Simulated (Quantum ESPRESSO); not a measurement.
# Nb(110), 5 layers against a metal electrode: a series in the charge of the slab, part 2 of 4

Wanted: a table for Nb(110), 5 layers against a metal electrode against the charge of the slab, and what can be fitted to it.

Quantum ESPRESSO 7.5; plane-wave DFT, PBE, GBRV ultrasoft pseudopotentials.

So far. Step 2 (Relaxing cell and ions of the reference):  The last row is no step: it is a fresh SCF in the final cell with a new plane-wave basis, -0 meV from the row before.

**3. Relaxation with pw.x of the reference**

What the set-up leaves free in this member is relaxed.

System of this step: Nb(110), 5 layers. The cell holds 5 atoms: 5 Nb. Its edges and angles: a = 2.864 Å, b = 2.864 Å, c = 24.385 Å, α = 90.0°, β = 90.0°, γ = 70.5°. It derives from Nb. Vacuum lies along c.

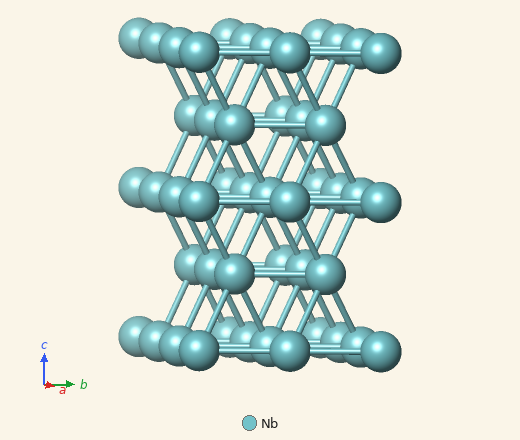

The cell of this step (niobium teal). 3×2×1 cells are drawn. Some periodic images of atoms are drawn too.

Input file ref.relax.in:

```
&control
  prefix = 'ref.relax'
  outdir = './out'
  pseudo_dir = './pseudo'
  nstep = 40
  forc_conv_thr = 0.001
  calculation = 'relax'
/
&system
  ibrav = 0
  nat = 5
  ntyp = 1
  ecutwfc = 40
  ecutrho = 200
  occupations = 'smearing'
  smearing = 'mv'
  degauss = 0.02
/
&electrons
  conv_thr = 1e-08
  mixing_beta = 0.4
  electron_maxstep = 120
  mixing_mode = 'local-TF'
/
&ions
/
ATOMIC_SPECIES
  Nb  92.9064  nb_pbe_v1.uspp.F.UPF
CELL_PARAMETERS angstrom
  2.33832974876222 -1.65344882200000 0.00000000000000
  2.33832974876222 1.65344882200000 0.00000000000000
  0.00000000000000 0.00000000000000 24.38467192232160
ATOMIC_POSITIONS crystal
  Nb  0.000000000000 0.000000000000 0.308213146668
  Nb  0.500000000000 0.500000000000 0.404106573334
  Nb  0.000000000000 0.000000000000 0.500000000000 0 0 0
  Nb  0.500000000000 0.500000000000 0.595893426666
  Nb  0.000000000000 0.000000000000 0.691786853332
K_POINTS automatic
  12 12 1 0 0 0
```

Started as:

```bash
> OMP_NUM_THREADS=1 mpirun -n 4 pw.x -nk 4 -in ref.relax.in > ref.relax.out
```

Log:

```text
[banner, memory and clock lines left out]
Program PWSCF v.7.5 starts

          URL

     Message from routine setup:
     using ibrav=0 with symmetry is DISCOURAGED, use correct ibrav instead

     G-vector sticks info

     bravais-lattice index     =            0
     lattice parameter (alat)  =       5.4119  a.u.
     unit-cell volume          =    1272.4479 (a.u.)^3
     number of atoms/cell      =            5
     number of atomic types    =            1
     number of electrons       =        65.00
     number of Kohn-Sham states=           40
     kinetic-energy cutoff     =      40.0000  Ry
     charge density cutoff     =     200.0000  Ry
     scf convergence threshold =      1.0E-08
     mixing beta               =       0.4000
     number of iterations used =            8  local-TF  mixing
     energy convergence thresh.=      1.0E-04
     force convergence thresh. =      1.0E-03
     Exchange-correlation= SLA  PW   PBE  PBE
                           (   1   4   3   4   0   0   0)
     nstep                     =           40

     celldm(1)=   5.411906  celldm(2)=   0.000000  celldm(3)=   0.000000
     celldm(4)=   0.000000  celldm(5)=   0.000000  celldm(6)=   0.000000

     crystal axes: (cart. coord. in units of alat)
               a(1) = (   0.816497  -0.577350   0.000000 )
               a(2) = (   0.816497   0.577350   0.000000 )
               a(3) = (   0.000000   0.000000   8.514625 )

     reciprocal axes: (cart. coord. in units 2 pi/alat)
               b(1) = (  0.612372 -0.866025  0.000000 )
               b(2) = (  0.612372  0.866025 -0.000000 )
               b(3) = ( -0.000000  0.000000  0.117445 )

     PseudoPot. # 1 for Nb read from file:
     ./pseudo/nb_pbe_v1.uspp.F.UPF
     Pseudo is Ultrasoft + core correction, Zval = 13.0
     Generated by new atomic code, or converted to UPF format
     Using radial grid of  887 points,  6 beta functions with:
                l(1) =   0
                l(2) =   0
                l(3) =   1
                l(4) =   1
                l(5) =   2
                l(6) =   2
     Q(r) pseudized with  6 coefficients,  rinner =    1.000   1.000   1.000
                                                       1.000   1.000

     atomic species   valence    mass     pseudopotential
     Nb               13.00    92.90640     Nb( 1.00)

      8 Sym. Ops., with inversion, found

   Cartesian axes

     site n.     atom                  positions (alat units)
         1        Nb     tau(   1) = (   0.0000000   0.0000000   2.6243194  )
         2        Nb     tau(   2) = (   0.8164966   0.0000000   3.4408160  )
         3        Nb     tau(   3) = (   0.0000000   0.0000000   4.2573126  )
         4        Nb     tau(   4) = (   0.8164966   0.0000000   5.0738091  )
         5        Nb     tau(   5) = (   0.0000000   0.0000000   5.8903057  )

     number of k points=    43  Marzari-Vanderbilt smearing, width (Ry)=  0.0200
                       cart. coord. in units 2pi/alat
        k(    1) = (   0.0000000   0.0000000   0.0000000), wk =   0.0138889
        k(    2) = (   0.0510310   0.0721688   0.0000000), wk =   0.0555556
        k(    3) = (   0.1020621   0.1443376   0.0000000), wk =   0.0555556
        k(    4) = (   0.1530931   0.2165064   0.0000000), wk =   0.0555556
        k(    5) = (   0.2041241   0.2886751   0.0000000), wk =   0.0555556
        k(    6) = (   0.2551552   0.3608439   0.0000000), wk =   0.0555556
        k(    7) = (  -0.3061862  -0.4330127   0.0000000), wk =   0.0277778
        k(    8) = (   0.1020621  -0.0000000   0.0000000), wk =   0.0277778
        k(    9) = (   0.1530931   0.0721688   0.0000000), wk =   0.0555556
        k(   10) = (   0.2041241   0.1443376   0.0000000), wk =   0.0555556
        k(   11) = (   0.2551552   0.2165064   0.0000000), wk =   0.0555556
        k(   12) = (   0.3061862   0.2886751   0.0000000), wk =   0.0555556
        k(   13) = (  -0.2551552  -0.5051815   0.0000000), wk =   0.0555556
        k(   14) = (  -0.2041241  -0.4330127   0.0000000), wk =   0.0555556
        k(   15) = (  -0.1530931  -0.3608439   0.0000000), wk =   0.0555556
        k(   16) = (  -0.1020621  -0.2886751   0.0000000), wk =   0.0555556
        k(   17) = (  -0.0510310  -0.2165064   0.0000000), wk =   0.0555556
        k(   18) = (  -0.0000000  -0.1443376   0.0000000), wk =   0.0277778
        k(   19) = (   0.2041241  -0.0000000   0.0000000), wk =   0.0277778
        k(   20) = (   0.2551552   0.0721688   0.0000000), wk =   0.0555556
        k(   21) = (   0.3061862   0.1443376   0.0000000), wk =   0.0555556
        k(   22) = (   0.3572173   0.2165064   0.0000000), wk =   0.0555556
        k(   23) = (  -0.2041241  -0.5773503   0.0000000), wk =   0.0555556
        k(   24) = (  -0.1530931  -0.5051815   0.0000000), wk =   0.0555556
        k(   25) = (  -0.1020621  -0.4330127   0.0000000), wk =   0.0555556
        k(   26) = (  -0.0510310  -0.3608439   0.0000000), wk =   0.0555556
        k(   27) = (   0.0000000  -0.2886751   0.0000000), wk =   0.0277778
        k(   28) = (   0.3061862   0.0000000   0.0000000), wk =   0.0277778
        k(   29) = (   0.3572173   0.0721688   0.0000000), wk =   0.0555556
        k(   30) = (   0.4082483   0.1443376   0.0000000), wk =   0.0555556
        k(   31) = (  -0.1530931  -0.6495191   0.0000000), wk =   0.0555556
        k(   32) = (  -0.1020621  -0.5773503   0.0000000), wk =   0.0555556
        k(   33) = (  -0.0510310  -0.5051815   0.0000000), wk =   0.0555556
        k(   34) = (   0.0000000  -0.4330127   0.0000000), wk =   0.0277778
        k(   35) = (   0.4082483  -0.0000000   0.0000000), wk =   0.0277778
        k(   36) = (   0.4592793   0.0721688   0.0000000), wk =   0.0555556
        k(   37) = (  -0.1020621  -0.7216878   0.0000000), wk =   0.0555556
        k(   38) = (  -0.0510310  -0.6495191   0.0000000), wk =   0.0555556
        k(   39) = (  -0.0000000  -0.5773503   0.0000000), wk =   0.0277778
        k(   40) = (   0.5103104  -0.0000000   0.0000000), wk =   0.0277778
        k(   41) = (  -0.0510310  -0.7938566   0.0000000), wk =   0.0555556
        k(   42) = (   0.0000000  -0.7216878   0.0000000), wk =   0.0277778
        k(   43) = (  -0.6123724   0.0000000   0.0000000), wk =   0.0138889

     Dense  grid:    60663 G-vectors     FFT dimensions: (  25,  25, 216)

     Smooth grid:    43413 G-vectors     FFT dimensions: (  24,  24, 192)

     Check: negative core charge=   -0.000001

     Initial potential from superposition of free atoms

     starting charge      64.9863, renormalised to      65.0000

     negative rho (up, down):  2.962E-03 0.000E+00
[...]
k =-0.1021-0.4330 0.0000 (  5440 PWs)   bands (ev):

   -48.0850 -48.0850 -47.7960 -47.7837 -47.7740 -24.6241 -24.5921 -24.5559
   -24.4943 -24.3109 -24.1173 -24.0773 -24.0431 -24.0040 -23.8573 -23.7829
   -23.7271 -23.6619 -23.5391 -23.5357   3.5458   3.5790   3.9148   4.1863
     4.5550   4.7858   4.8897   5.2280   5.3956   5.6678   6.0394   6.1434
     6.3076   6.7295   6.7476   7.4567   7.9339   8.9089   9.2339   9.5231

          k =-0.0510-0.3608 0.0000 (  5440 PWs)   bands (ev):

   -48.1145 -48.1145 -47.8398 -47.8083 -47.7817 -24.5434 -24.5066 -24.4659
   -24.4119 -24.1463 -24.1326 -24.0088 -23.9919 -23.8808 -23.7769 -23.7321
   -23.6895 -23.6676 -23.5348 -23.5330   3.2874   3.5405   4.0612   4.4799
     4.6441   4.8658   4.9947   5.2565   5.5460   5.7152   5.7339   5.8199
     5.9329   6.1341   6.3643   7.1243   7.8915   8.3441   8.7598   9.1094

          k = 0.0000-0.2887 0.0000 (  5436 PWs)   bands (ev):

   -48.1478 -48.1477 -47.8826 -47.8334 -47.7928 -24.5466 -24.5254 -24.3969
   -24.2978 -24.0963 -23.9765 -23.9039 -23.9038 -23.7455 -23.6711 -23.6619
   -23.6318 -23.5793 -23.5227 -23.5113   2.6035   3.1247   3.9629   4.5572
     4.6849   4.7300   4.7643   4.9871   5.1463   5.3119   5.6990   5.8277
     5.9826   6.3173   6.3642   7.4621   7.4818   8.1873   8.3197   9.2570

          k = 0.3062 0.0000 0.0000 (  5455 PWs)   bands (ev):

   -48.1193 -48.1187 -47.8611 -47.7885 -47.7317 -24.5503 -24.4879 -24.2116
   -24.2087 -24.1524 -24.1393 -24.1297 -24.0142 -23.8757 -23.8627 -23.8404
   -23.7072 -23.6846 -23.6008 -23.4713   2.6463   3.2720   3.7421   3.9544
     4.0493   4.5436   4.9461   5.2968   5.7907   5.8519   6.3500   6.5191
     6.5478   7.1496   7.2036   7.2230   7.5554   7.7791   7.9297   7.9792

          k = 0.3572 0.0722 0.0000 (  5446 PWs)   bands (ev):

   -48.0900 -48.0895 -47.8301 -47.7634 -47.7109 -24.5200 -24.4918 -24.3771
   -24.3757 -24.2784 -24.2284 -24.1445 -24.0837 -24.0024 -23.9450 -23.8517
   -23.7389 -23.7057 -23.6232 -23.4792   3.0631   3.6091   3.7551   4.0429
     4.0609   4.1418   4.6590   4.9199   5.3922   5.4523   6.2203   6.4956
     6.6550   7.2899   7.3847   7.4295   7.5094   7.9757   8.6142   8.8236

          k = 0.4082 0.1443 0.0000 (  5420 PWs)   bands (ev):

   -48.0638 -48.0635 -47.8003 -47.7443 -47.6994 -24.6097 -24.6073 -24.4539
   -24.4439 -24.3675 -24.3587 -24.2122 -24.0742 -24.0571 -23.9817 -23.8585
   -23.7553 -23.7386 -23.6037 -23.5071   3.5418   3.7485   3.7747   3.8765
     4.0053   4.3316   4.6970   4.7853   4.9769   5.1094   6.0489   6.4710
     6.5575   6.8472   7.3211   7.6516   7.8230   8.4455   8.5844   9.1702

          k =-0.1531-0.6495 0.0000 (  5425 PWs)   bands (ev):

   -48.0478 -48.0477 -47.7779 -47.7365 -47.7025 -24.6802 -24.6781 -24.5254
   -24.5054 -24.4375 -24.3094 -24.2233 -24.0960 -24.0920 -24.0056 -23.8942
   -23.7869 -23.7265 -23.5886 -23.5494   3.6780   3.7281   3.9339   3.9633
     4.2348   4.5156   4.7771   4.8028   5.0365   5.1492   5.9102   6.3232
     6.5595   6.6005   7.0567   7.7210   8.0242   8.5997   8.8426   9.3746

          k =-0.1021-0.5774 0.0000 (  5413 PWs)   bands (ev):

   -48.0465 -48.0465 -47.7662 -47.7420 -47.7220 -24.6585 -24.6503 -24.5385
   -24.4987 -24.4199 -24.2868 -24.2249 -24.1100 -24.1054 -24.0108 -23.9371
   -23.7940 -23.7336 -23.5861 -23.5836   3.8316   3.8351   4.0642   4.0971
     4.5605   4.5791   4.8763   4.9669   5.3260   5.4799   5.8402   6.0042
     6.4746   6.7197   6.7636   7.6707   7.8893   8.6547   9.2295   9.6399

          k =-0.0510-0.5052 0.0000 (  5426 PWs)   bands (ev):

   -48.0602 -48.0602 -47.7655 -47.7593 -47.7556 -24.5750 -24.5535 -24.5070
   -24.4581 -24.3379 -24.2846 -24.1958 -24.0879 -24.0755 -23.9945 -23.9264
   -23.8002 -23.7530 -23.5924 -23.5862   3.9965   4.0406   4.1886   4.4004
     4.6842   4.7038   5.0119   5.1038   5.5262   5.5805   5.8740   5.9378
     6.2078   6.6289   6.6961   7.1374   7.9950   8.8517   9.2400   9.6407

          k = 0.0000-0.4330 0.0000 (  5454 PWs)   bands (ev):

   -48.0852 -48.0852 -47.7976 -47.7836 -47.7723 -24.5309 -24.5085 -24.4640
   -24.4306 -24.1977 -24.1966 -24.1507 -24.0881 -23.9654 -23.8995 -23.8217
   -23.8100 -23.7390 -23.5813 -23.5745   3.8626   3.9257   4.2733   4.7495
     4.8266   4.8583   5.1623   5.2112   5.2558   5.6349   5.7962   5.8509
     6.0928   6.4757   6.5675   6.6306   7.9074   8.5738   8.9088   9.2128

          k = 0.4082-0.0000 0.0000 (  5417 PWs)   bands (ev):

   -48.0652 -48.0648 -47.8050 -47.7389 -47.6869 -24.5378 -24.5332 -24.4207
   -24.3787 -24.2902 -24.2573 -24.2467 -24.2298 -24.0701 -23.9911 -23.9859
   -23.8169 -23.7068 -23.6839 -23.4692   3.0522   3.3948   3.5980   3.6352
     3.7890   3.9363   4.2390   4.8180   5.3521   5.7597   6.0064   6.9725
     7.1988   7.4591   7.8644   8.2088   8.4517   8.7812   8.9872   9.0845

          k = 0.4593 0.0722 0.0000 (  5416 PWs)   bands (ev):

   -48.0430 -48.0427 -47.7811 -47.7203 -47.6721 -24.6421 -24.6398 -24.4179
   -24.3925 -24.3835 -24.3781 -24.2938 -24.2245 -24.1527 -24.0102 -24.0075
   -23.8319 -23.7778 -23.6533 -23.4795   3.1650   3.2837   3.3546   3.5938
     3.7413   3.7861   4.1218   4.6943   5.1154   5.4196   6.2288   7.1386
     7.3006   7.5901   7.9313   8.4645   8.6856   8.9730   8.9927   9.2296

          k =-0.1021-0.7217 0.0000 (  5405 PWs)   bands (ev):

   -48.0294 -48.0292 -47.7638 -47.7127 -47.6715 -24.6897 -24.6869 -24.4785
   -24.4572 -24.4173 -24.3638 -24.3263 -24.2338 -24.1776 -24.0556 -24.0244
   -23.8476 -23.7951 -23.6217 -23.5125   3.3084   3.4021   3.4907   3.7526
     3.7684   3.9762   4.3352   4.6750   4.9062   5.0745   6.2715   6.4930
     7.4471   7.5161   7.6658   8.4975   8.9504   9.1450   9.1703   9.4567

          k =-0.0510-0.6495 0.0000 (  5396 PWs)   bands (ev):

   -48.0280 -48.0280 -47.7561 -47.7182 -47.6871 -24.6396 -24.6363 -24.4800
   -24.4665 -24.4288 -24.3750 -24.3524 -24.2349 -24.1657 -24.0796 -24.0716
   -23.8757 -23.7570 -23.6047 -23.5609   3.5223   3.7310   3.9127   3.9971
     4.0624   4.3394   4.7909   4.8108   4.8715   4.8986   5.8596   6.1062
     6.8374   7.3327   7.4600   8.1074   9.0648   9.4480   9.4756   9.6634

          k =-0.0000-0.5774 0.0000 (  5412 PWs)   bands (ev):

   -48.0393 -48.0393 -47.7578 -47.7353 -47.7169 -24.5102 -24.5073 -24.4990
   -24.4951 -24.4316 -24.4259 -24.2640 -24.1637 -24.1597 -24.0646 -24.0616
   -23.8593 -23.7462 -23.5985 -23.5981   3.9659   4.0967   4.2616   4.2763
     4.2967   4.5323   4.8832   5.0017   5.2142   5.3991   5.6345   5.8511
     6.3190   7.0016   7.0451   7.4840   8.7576   9.2877   9.4346   9.7353

          k = 0.5103-0.0000 0.0000 (  5367 PWs)   bands (ev):

   -48.0254 -48.0251 -47.7635 -47.7022 -47.6539 -24.7290 -24.7228 -24.4873
   -24.3788 -24.3660 -24.3422 -24.3387 -24.3307 -24.2352 -24.0739 -23.9859
   -23.8957 -23.7831 -23.6771 -23.4679   2.9382   2.9793   3.0622   3.2824
     3.4645   3.6029   3.7679   4.7133   5.0541   5.7444   6.1259   7.3052
     7.7256   8.1040   8.5151   8.5676   9.0933   9.2652   9.2846  10.3714

          k =-0.0510-0.7939 0.0000 (  5364 PWs)   bands (ev):

   -48.0158 -48.0156 -47.7525 -47.6952 -47.6496 -24.7667 -24.7594 -24.5240
   -24.4137 -24.3777 -24.3749 -24.3389 -24.3306 -24.2666 -24.0847 -24.0289
   -23.8666 -23.8327 -23.6541 -23.4796   2.9516   2.9867   3.0372   3.2824
     3.5041   3.5552   3.7811   4.7288   4.9348   5.4974   6.3090   6.8890
     7.9841   7.9910   8.6842   8.7374   9.1189   9.2934   9.4306  10.6360

          k = 0.0000-0.7217 0.0000 (  5390 PWs)   bands (ev):

   -48.0168 -48.0166 -47.7503 -47.7010 -47.6613 -24.7224 -24.7154 -24.4796
   -24.4362 -24.4124 -24.3771 -24.3557 -24.3373 -24.2430 -24.0842 -24.0824
   -23.8827 -23.8054 -23.6242 -23.5142   3.1533   3.2530   3.3975   3.5956
     3.6923   3.8486   4.1462   4.8203   4.8325   5.1819   6.2197   6.2672
     7.4231   7.8506   8.2904   8.6101   9.3694   9.5465   9.5716  10.4884

          k =-0.6124 0.0000 0.0000 (  5354 PWs)   bands (ev):

   -48.0108 -48.0105 -47.7482 -47.6887 -47.6417 -24.8045 -24.7962 -24.5579
   -24.4257 -24.3729 -24.3612
[key lines of the parts left out:]
total energy              =    -589.51460350 Ry
the Fermi energy is     6.3622 ev
convergence has been achieved in  12 iterations
```

The job ended after 11 min (4 MPI ranks of Arm Neoverse V1, shared host; peak memory 0.63 GiB; 45 min of CPU time).

Step by step:

```tsv
step	energy less that of the first step (eV)	largest force (eV/Å)
1	0.0000	0.3911
2	-0.0107	0.3428
3	-0.0200	0.2870
4	-0.0296	0.1989
5	-0.0352	0.0698
6	-0.0355	0.0778
7	-0.0360	0.0794
8	-0.0369	0.0745
9	-0.0380	0.0604
10	-0.0391	0.0327
11	-0.0395	0.0025
```

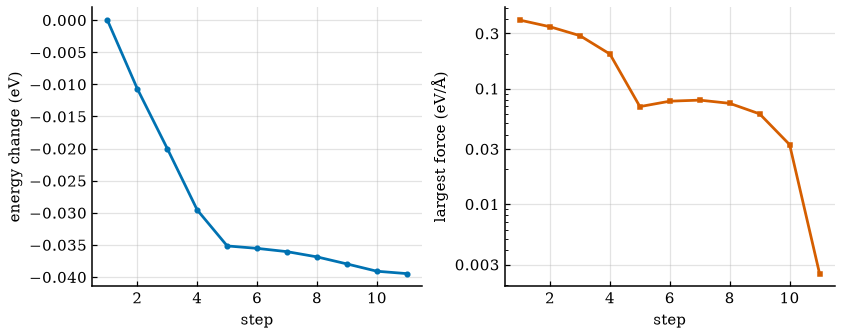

Energy and largest force along the relaxation.

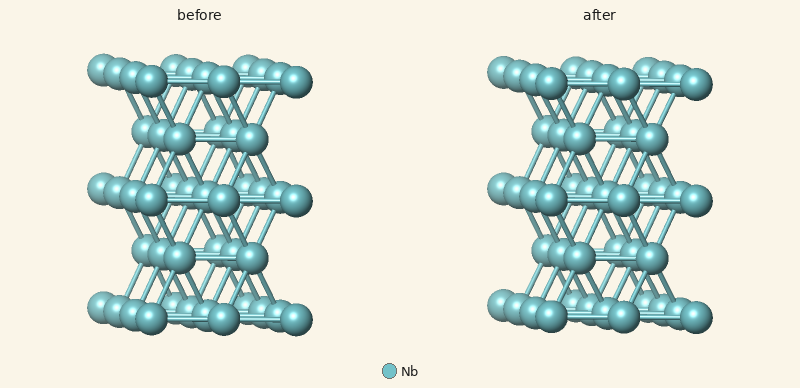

The structure before and after the relaxation, drawn at the same scale.

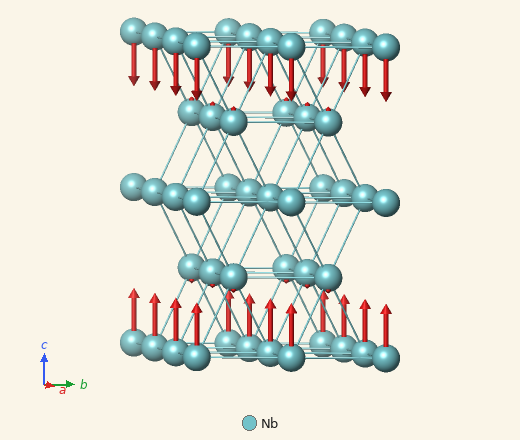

Displacements in the relaxation, exaggerated; the longest in the cell stands for 0.09 Å. 3×2×1 cells are drawn. Some periodic images of atoms are drawn too.

The atoms that moved most (Å):

```tsv
atom	dx	dy	dz	length
Nb5	0.000	0.000	-0.089	0.089
Nb1	0.000	0.000	0.089	0.089
Nb4	0.000	0.000	0.009	0.009
Nb2	0.000	0.000	-0.009	0.009
```

The relaxed structure:

```cif
data_structure
_symmetry_space_group_name_H-M 'P 1'
_symmetry_Int_Tables_number 1
_cell_length_a 2.8639
_cell_length_b 2.8639
_cell_length_c 24.3847
_cell_angle_alpha 90.000
_cell_angle_beta 90.000
_cell_angle_gamma 70.529
_cell_volume 188.56
loop_
_atom_site_label
_atom_site_type_symbol
_atom_site_fract_x
_atom_site_fract_y
_atom_site_fract_z
_atom_site_occupancy
Nb1 Nb 0.00000 0.00000 0.31185 1
Nb2 Nb 0.50000 0.50000 0.40376 1
Nb3 Nb 0.00000 0.00000 0.50000 1
Nb4 Nb 0.50000 0.50000 0.59624 1
Nb5 Nb 0.00000 0.00000 0.68815 1
```

The relaxation lowers the energy by 8 meV an atom. On the free atoms the largest force ends at 0.003 eV/Å.

Numbers from this step:

```
free energy  : -8020.7574 eV
Fermi energy : 6.371 eV
```

(Continued in part 3 of 4.)

[Logs are printed without paths, hosts, clocks, repeated set-up lines and the standing remarks that a program may print on its own settings, such as how far it seeks lower states.]

[Hosts, paths, dates, database ids (printed as entryN), source tags and the programs' standing remarks are cut or masked in the printed files.]

[Maps of the electrostatic potential energy from the unnamed code leave out the sawtooth potential of an applied field or a dipole correction, so their vacuum need not be flat; planar profiles and work functions include it.]
